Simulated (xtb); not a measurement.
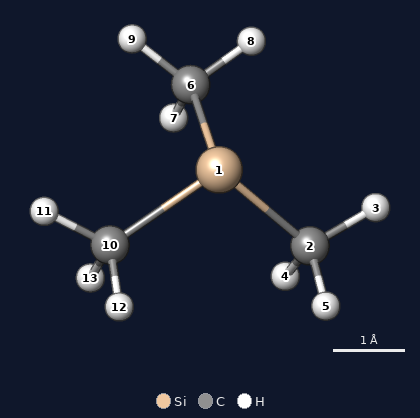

The input geometry (ball-and-stick view, seen at a tilt; atoms are numbered from 1 in the order of the input). Bond lengths as drawn: C–H 1.03 to 1.23 Å and C–Si 1.85 to 1.88 Å.

# Geometry relaxation, with input and output: C₃H₉Si (charge −1) (part 1 of 3)

C₃H₉Si, charge −1, SMILES C[Si-](C)C, computed with GFN1-xTB (xtb 6.7.1 later snapshot).

The run did not end well. The atoms were displaced at random from an optimised geometry.

Input (input.xyz):
```
13
start
Si     0.05168000     0.01681000     0.94321000
C      1.69964000     0.00453000     0.10795000
H      2.29204000     0.93640000     0.26058000
H      1.60500000    -0.01482000    -1.08326000
H      2.27320000    -0.84537000     0.34360000
C     -0.82498000     1.42716000     0.09755000
H     -0.80666000     1.36728000    -0.98289000
H     -0.33101000     2.34293000     0.35639000
H     -1.85722000     1.57623000     0.25464000
C     -0.84508000    -1.43493000     0.16333000
H     -1.89568000    -1.52242000     0.35052000
H     -0.34326000    -2.31998000     0.32752000
H     -0.85866000    -1.43531000    -1.06591000
```

File .CHRG:
```
-1
```

File .UHF:
```
0
```

Machine: 1 thread of Arm Neoverse V2, 24 GiB of memory available, shared host.

Command:
```bash
xtb input.xyz -o sloppy --gfn 1 > out.txt
```

Output:
```
* xtb version 6.7.1
   ID    Z sym.   atoms
    1   14 Si     1
    2    6 C      2, 6, 10
    3    1 H      3-5, 7-9, 11-13

           -------------------------------------------------
          |                Calculation Setup                |
           -------------------------------------------------

          program call               : xtb input.xyz -o sloppy --gfn 1
          coordinate file            : input.xyz
          omp threads                :                     1

           -------------------------------------------------
          |                 G F N 1 - x T B                 |
           -------------------------------------------------

      * Hamiltonian:
        H0-scaling (s, p, d)           1.850000    2.250000    2.000000
        zeta-weighting                 0.000000
      * Dispersion:
        s8                             2.400000
        a1                             0.630000
        a2                             5.000000
        s9                             0.000000
      * Repulsion:
        kExp                           1.500000
        rExp                           1.000000
      * Coulomb:
        alpha                          2.000000
        third order                    atomic
        anisotropic                    false
      * Halogen bond correction:
        rad-scale                      1.300000
        damping                        0.440000

          ...................................................
          :                      SETUP                      :
          :.................................................:
          :  # basis functions                  40          :
          :  # atomic orbitals                  39          :
          :  # shells                           27          :
          :  # electrons                        26          :
          :  # halogen bonds                     0          :
          :  max. iterations                   250          :
          :  Hamiltonian                  GFN1-xTB          :
          :  restarted?                      false          :
          :  GBSA solvation                  false          :
          :  PC potential                    false          :
          :  electronic temp.          300.0000000     K    :
          :  accuracy                    1.0000000          :
          :  -> integral cutoff          0.2500000E+02      :
          :  -> integral neglect         0.1000000E-07      :
          :  -> SCF convergence          0.1000000E-05 Eh   :
          :  -> wf. convergence          0.2000000E-04 e    :
          :  Broyden damping             0.4000000          :
          :  net charge                         -1          :
          :  unpaired electrons                  0          :
          ...................................................

 iter      E             dE          RMSdq      gap      omega  full diag
   1    -13.3778037 -0.133778E+02  0.778E+00    4.45       0.0  T
   2    -13.3804114 -0.260777E-02  0.468E+00    4.52       1.0  T
   3    -13.4275906 -0.471792E-01  0.115E+00    4.82       1.0  T
   4    -13.4666102 -0.390196E-01  0.142E+00    4.91       1.0  T
   5    -13.6197929 -0.153183E+00  0.209E+00    5.01       1.0  T
   6    -13.3826576  0.237135E+00  0.133E+00    4.45       1.0  T
   7    -13.3816127  0.104491E-02  0.140E+00    4.44       1.0  T
   8    -13.3957556 -0.141429E-01  0.296E+00    4.37       1.0  T
   9    -13.3829975  0.127581E-01  0.193E+00    4.41       1.0  T
  10    -13.3825065  0.491006E-03  0.124E+00    4.47       1.0  T
  11    -13.3843309 -0.182443E-02  0.110E+00    4.51       1.0  T
  12    -13.3935426 -0.921169E-02  0.974E-01    4.62       1.0  T
  13    -13.3966300 -0.308736E-02  0.980E-01    4.65       1.0  T
  14    -13.3875862  0.904380E-02  0.101E+00    4.56       1.0  T
  15    -13.3820462  0.554003E-02  0.168E+00    4.42       1.0  T
  16    -13.3980003 -0.159542E-01  0.305E+00    4.38       1.0  T
  17    -13.5907837 -0.192783E+00  0.571E+00    4.22       1.0  T
  18    -13.4153663  0.175417E+00  0.364E+00    4.36       1.0  T
  19    -15.1280725 -0.171271E+01  0.977E+00    3.84       1.0  T
  20    -13.4352510  0.169282E+01  0.123E+00    4.83       1.0  T
  21    -13.3948233  0.404277E-01  0.975E-01    4.65       1.0  T
  22    -13.4836949 -0.888716E-01  0.479E+00    4.30       1.0  T
  23    -79.8673319 -0.663836E+02  0.284E+01    1.34       1.0  T
  24   -179.7564192 -0.998891E+02  0.278E+01    0.94       1.0  T
  25   -190.6381520 -0.108817E+02  0.268E+01    2.69       1.0  T
  26   -185.2035083  0.543464E+01  0.279E+01    1.22       1.0  T
  27   -185.0220852  0.181423E+00  0.280E+01    1.18       1.0  T
  28   -190.5125769 -0.549049E+01  0.309E+01    8.08       1.0  T
  29   -190.7954580 -0.282881E+00  0.299E+01    6.91       1.0  T
  30   -190.5425727  0.252885E+00  0.316E+01    8.31       1.0  T
  31   -190.4634722  0.791005E-01  0.322E+01    8.80       1.0  T
  32   -190.8972764 -0.433804E+00  0.296E+01    6.29       1.0  T
  33   -190.8511740  0.461024E-01  0.279E+01    3.04       1.0  T
  34   -190.8086357  0.425383E-01  0.294E+01    6.21       1.0  T
  35   -190.9877692 -0.179134E+00  0.278E+01    3.49       1.0  T
  36   -190.7201995  0.267570E+00  0.293E+01    6.27       1.0  T
  37   -190.9220671 -0.201868E+00  0.283E+01    5.01       1.0  T
  38   -190.7001610  0.221906E+00  0.292E+01    6.05       1.0  T
  39   -190.6475166  0.526444E-01  0.294E+01    6.26       1.0  T
  40   -190.8534926 -0.205976E+00  0.285E+01    5.19       1.0  T
  41   -190.9174009 -0.639084E-01  0.282E+01    4.70       1.0  T
  42   -190.9035016  0.138993E-01  0.285E+01    4.74       1.0  T
  43   -190.8887448  0.147568E-01  0.270E+01    4.74       1.0  T
  44   -188.6967179  0.219203E+01  0.255E+01    1.66       1.0  T
  45   -190.4165366 -0.171982E+01  0.231E+01    2.46       1.0  T
  46    -25.3929383  0.165024E+03  0.943E+00    2.16       1.0  T
  47   -180.4129102 -0.155020E+03  0.255E+01    0.82       1.0  T
  48   -190.7317483 -0.103188E+02  0.237E+01    5.71       1.0  T
  49    -81.9179246  0.108814E+03  0.187E+01    0.81       1.0  T
  50   -191.0437850 -0.109126E+03  0.221E+01    4.34       1.0  T
  51    -15.3311238  0.175713E+03  0.950E+00    4.58       1.0  T
  52   -189.2910505 -0.173960E+03  0.438E+01    2.48       1.0  T
  53   -189.5911335 -0.300083E+00  0.779E+01   16.80       1.0  T
  54   -188.9118296  0.679304E+00  0.119E+02   52.15       1.0  T
  55   -188.8271054  0.847243E-01  0.135E+02   73.46       1.0  T
  56   -188.8155401  0.115653E-01  0.138E+02   79.01       1.0  T
  57   -188.7992100  0.163301E-01  0.144E+02   91.18       1.0  T
  58   -188.7575849  0.416251E-01  0.163E+02  129.90       1.0  T
  59   -188.7251182  0.324667E-01  0.187E+02  178.58       1.0  T
  60   -188.7099862  0.151320E-01  0.203E+02  214.58       1.0  T
  61   -188.7075053  0.248086E-02  0.206E+02  221.99       1.0  T
  62   -188.7150480 -0.754271E-02  0.197E+02  200.53       1.0  T
  63   -188.7334693 -0.184212E-01  0.179E+02  161.61       1.0  T
  64   -188.7671340 -0.336647E-01  0.158E+02  118.70       1.0  T
  65   -188.8245190 -0.573850E-01  0.135E+02   81.16       1.0  T
  66   -188.9191382 -0.946192E-01  0.115E+02   52.75       1.0  T
  67   -189.0716475 -0.152509E+00  0.972E+01   33.05       1.0  T
  68   -189.3272579 -0.255610E+00  0.818E+01   19.50       1.0  T
  69   -189.8775355 -0.550278E+00  0.660E+01    9.46       1.0  T
  70   -190.3850140 -0.507478E+00  0.455E+01    2.48       1.0  T
  71    -13.0205776  0.177364E+03  0.950E+00    2.16       1.0  T
  72   -104.6105170 -0.915899E+02  0.314E+01    0.72       1.0  T
  73   -188.9698223 -0.843593E+02  0.976E+01   20.12       1.0  T
  74   -189.8068063 -0.836984E+00  0.606E+01    3.75       1.0  T
  75   -190.2552525 -0.448446E+00  0.233E+01    2.71       1.0  T
  76    -11.8609987  0.178394E+03  0.361E+01    1.13       1.0  T
  77   -189.7431675 -0.177882E+03  0.615E+01    2.69       1.0  T
  78   -188.5580232  0.118514E+01  0.553E+01    2.03       1.0  T
  79   -188.5468152  0.112080E-01  0.563E+01    2.18       1.0  T
  80   -188.6516333 -0.104818E+00  0.548E+01    1.91       1.0  T
  81   -188.8834417 -0.231808E+00  0.502E+01    1.06       1.0  T
  82    -23.3531770  0.165530E+03  0.347E+01    2.26       1.0  T
  83   -187.8878281 -0.164535E+03  0.101E+02   13.80       1.0  T
  84    -11.9870752  0.175901E+03  0.349E+01    1.04       1.0  T
  85   -186.1155731 -0.174128E+03  0.742E+01    6.30       1.0  T
  86   -186.7894966 -0.673924E+00  0.848E+01    7.66       1.0  T
  87   -186.0954001  0.694097E+00  0.657E+01    2.99       1.0  T
  88   -186.6117307 -0.516331E+00  0.868E+01    6.65       1.0  T
  89   -186.0616473  0.550083E+00  0.807E+01    4.28       1.0  T
  90   -186.0100999  0.515474E-01  0.776E+01    3.93       1.0  T
  91   -186.2167845 -0.206685E+00  0.782E+01    4.63       1.0  T
  92   -187.3684113 -0.115163E+01  0.581E+01    1.64       1.0  T
  93    -12.4743982  0.174894E+03  0.372E+01    3.48       1.0  T
  94   -187.8617753 -0.175387E+03  0.629E+01    3.62       1.0  T
  95   -188.2769883 -0.415213E+00  0.453E+01    1.00       1.0  T
  96   -186.9197994  0.135719E+01  0.715E+01    5.57       1.0  T
  97   -187.0949006 -0.175101E+00  0.677E+01    4.30       1.0  T
  98   -187.6969333 -0.602033E+00  0.604E+01    2.58       1.0  T
  99   -188.4728255 -0.775892E+00  0.544E+01    1.57       1.0  T
 100   -188.7717748 -0.298949E+00  0.513E+01    1.11       1.0  T
 101   -188.6455443  0.126230E+00  0.514E+01    1.06       1.0  T
 102   -188.4190934  0.226451E+00  0.526E+01    1.30       1.0  T
 103   -188.6822419 -0.263149E+00  0.512E+01    1.12       1.0  T
 104   -188.5602954  0.121947E+00  0.519E+01    1.24       1.0  T
 105   -188.5371850  0.231103E-01  0.520E+01    1.25       1.0  T
 106   -188.5714743 -0.342893E-01  0.517E+01    1.17       1.0  T
 107   -188.4973797  0.740946E-01  0.515E+01    1.05       1.0  T
 108   -188.4590939  0.382858E-01  0.515E+01    0.99       1.0  T
 109   -188.4906289 -0.315350E-01  0.514E+01    1.00       1.0  T
 110   -188.6017114 -0.111083E+00  0.515E+01    1.11       1.0  T
 111   -189.1351128 -0.533401E+00  0.500E+01    1.07       1.0  T
 112   -189.6373600 -0.502247E+00  0.495E+01    1.06       1.0  T
 113   -181.8301533  0.780721E+01  0.426E+01    0.28       1.0  T
 114   -182.5791501 -0.748997E+00  0.429E+01    0.30       1.0  T
 115   -176.7034054  0.587574E+01  0.413E+01    0.23       1.0  T
 116   -150.5486357  0.261548E+02  0.384E+01    0.55       1.0  T
 117    -10.2633810  0.140285E+03  0.211E+01    1.78       1.0  T
 118     -9.0216319  0.124175E+01  0.198E+01    2.25       1.0  T
 119     -9.8959988 -0.874367E+00  0.192E+01    2.33       1.0  T
 120    -10.1968641 -0.300865E+00  0.202E+01    1.19       1.0  T
 121   -149.2792158 -0.139082E+03  0.246E+01    1.70       1.0  T
 122   -188.7530641 -0.394738E+02  0.109E+02   27.48       1.0  T
 123   -187.7318564  0.102121E+01  0.603E+01    2.43       1.0  T
 124    -10.6063423  0.177126E+03  0.143E+01    1.57       1.0  T
 125   -186.0451867 -0.175439E+03  0.195E+01    3.51       1.0  T
 126   -186.2984991 -0.253312E+00  0.179E+01    5.75       1.0  T
 127   -184.3794577  0.191904E+01  0.231E+01    3.75       1.0  T
 128   -183.1410811  0.123838E+01  0.237E+01    1.21       1.0  T
 129   -185.2368005 -0.209572E+01  0.398E+01    1.87       1.0  T
 130   -179.2817284  0.595507E+01  0.203E+01    2.11       1.0  T
 131   -184.4525164 -0.517079E+01  0.200E+01    2.26       1.0  T
 132   -186.6780250 -0.222551E+01  0.762E+01    4.72       1.0  T
 133   -174.2514776  0.124265E+02  0.238E+01    1.36       1.0  T
 134   -184.3982185 -0.101467E+02  0.282E+01    6.46       1.0  T
 135   -186.5729410 -0.217472E+01  0.344E+01   13.17       1.0  T
 136   -184.5307807  0.204216E+01  0.325E+01   13.00       1.0  T
 137   -184.3124100  0.218371E+00  0.285E+01   10.45       1.0  T
 138   -184.3309793 -0.185694E-01  0.257E+01    9.03       1.0  T
 139   -184.4619084 -0.130929E+00  0.239E+01    8.04       1.0  T
 140   -184.6752938 -0.213385E+00  0.223E+01    6.97       1.0  T
 141   -185.0388645 -0.363571E+00  0.204E+01    5.84       1.0  T
 142   -185.7255542 -0.686690E+00  0.181E+01    4.77       1.0  T
 143   -187.0270765 -0.130152E+01  0.147E+01    2.76       1.0  T
 144   -186.6231146  0.403962E+00  0.173E+01    2.48       1.0  T
 145   -186.2976034  0.325511E+00  0.184E+01    2.26       1.0  T
 146   -186.6037603 -0.306157E+00  0.184E+01    1.64       1.0  T
 147   -189.2152446 -0.261148E+01  0.129E+01    0.71       1.0  T
 148   -187.0029199  0.221232E+01  0.204E+01    8.43       1.0  T
 149   -186.2011670  0.801753E+00  0.195E+01    9.03       1.0  T
 150   -186.3318301 -0.130663E+00  0.197E+01    9.30       1.0  T
 151   -186.3824701 -0.506399E-01  0.194E+01    9.07       1.0  T
 152   -186.5447666 -0.162297E+00  0.194E+01    8.76       1.0  T
 153   -186.9777751 -0.433008E+00  0.211E+01    8.48       1.0  T
 154   -187.3595858 -0.381811E+00  0.224E+01    8.44       1.0  T
 155   -187.8107398 -0.451154E+00  0.229E+01    8.25       1.0  T
 156   -188.9089723 -0.109823E+01  0.207E+01    7.56       1.0  T
 157   -190.1195210 -0.121055E+01  0.157E+01    6.69       1.0  T
 158   -190.6837780 -0.564257E+00  0.127E+01    6.01       1.0  T
 159   -190.8703152 -0.186537E+00  0.114E+01    6.12       1.0  T
 160   -190.9756019 -0.105287E+00  0.112E+01    8.25       1.0  T
 161   -190.9615420  0.140599E-01  0.114E+01   10.78       1.0  T
 162   -190.9186550  0.428869E-01  0.111E+01   10.88       1.0  T
 163   -190.9056164  0.130386E-01  0.109E+01   10.78       1.0  T
 164   -190.9013294  0.428703E-02  0.108E+01   10.64       1.0  T
 165   -190.8691352  0.321942E-01  0.108E+01   10.59       1.0  T
 166   -190.7488795  0.120256E+00  0.115E+01   11.01       1.0  T
 167   -190.6734556  0.754240E-01  0.120E+01   11.42       1.0  T
 168   -190.6406135  0.328420E-01  0.123E+01   11.61       1.0  T
 169   -190.6333424  0.727117E-02  0.124E+01   11.62       1.0  T
 170   -190.6375864 -0.424406E-02  0.123E+01   11.51       1.0  T
 171   -190.6961295 -0.585430E-01  0.116E+01   10.73       1.0  T
 172   -190.7434978 -0.473684E-01  0.109E+01   10.14       1.0  T
 173   -190.7650528 -0.215550E-01  0.105E+01    9.76       1.0  T
 174   -190.7579392  0.711359E-02  0.104E+01    9.56       1.0  T
 175   -190.7417165  0.162228E-01  0.104E+01    9.55       1.0  T
 176   -190.8272324 -0.855159E-01  0.991E+00    9.33       1.0  T
 177   -190.9200013 -0.927689E-01  0.920E+00    8.94       1.0  T
 178   -190.9957906 -0.757893E-01  0.851E+00    8.58       1.0  T
 179   -191.0596739 -0.638833E-01  0.783E+00    8.30       1.0  T
 180   -191.1199946 -0.603207E-01  0.705E+00    8.12       1.0  T
 181   -191.1769752 -0.569806E-01  0.612E+00    8.04       1.0  T
 182   -191.2137400 -0.367648E-01  0.523E+00    8.06       1.0  T
 183   -191.2143268 -0.586833E-03  0.483E+00    8.03       1.0  T
 184   -191.1988646  0.154622E-01  0.481E+00    7.92       1.0  T
 185   -191.1902410  0.862355E-02  0.485E+00    7.79       1.0  T
 186   -191.1872109  0.303016E-02  0.485E+00    7.68       1.0  T
 187   -191.1873286 -0.117708E-03  0.485E+00    7.69       1.0  T
 188   -191.1881101 -0.781457E-03  0.482E+00    7.77       1.0  T
 189   -191.1977597 -0.964966E-02  0.472E+00    7.88       1.0  T
 190   -191.2198090 -0.220493E-01  0.452E+00    8.00       1.0  T
 191   -191.2418526 -0.220435E-01  0.435E+00    8.10       1.0  T
 192   -191.2536144 -0.117618E-01  0.427E+00    8.13       1.0  T
 193   -191.2507872  0.282712E-02  0.429E+00    8.13       1.0  T
 194   -191.2518110 -0.102381E-02  0.426E+00    8.14       1.0  T
 195   -191.2604902 -0.867916E-02  0.419E+00    8.16       1.0  T
 196   -191.2716950 -0.112049E-01  0.409E+00    8.15       1.0  T
 197   -191.2799928 -0.829772E-02  0.400E+00    8.12       1.0  T
 198   -191.2834773 -0.348451E-02  0.391E+00    8.06       1.0  T
```

Time and hardware: the xtb run behind this (13 atoms in its input) lasted 0.28 s of wall time on one thread of Arm Neoverse V2. The machine was shared with other jobs, which can slow a run.
